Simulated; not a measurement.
# Structure: Black phosphorene monolayer

Black phosphorene monolayer; a = 4.442 Å and b = 3.295 Å in the plane. This is the relaxed structure, by PBE with D3(BJ) dispersion.

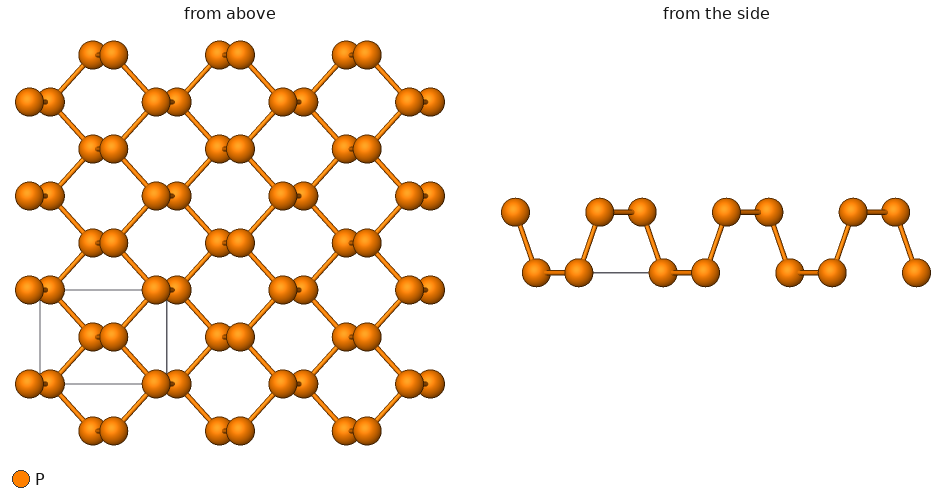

The atoms lie in two planes 2.12 Å apart, so the sheet is buckled. Around each P lie three P, 2.22–2.25 Å away.

The run (cell relaxation, PBE-D3(BJ), P, 4 atoms, k-mesh 8×10×1, cutoff 420 eV) took 22 s on 4 threads of Intel Xeon Platinum 8559C (Emerald Rapids), shared host.
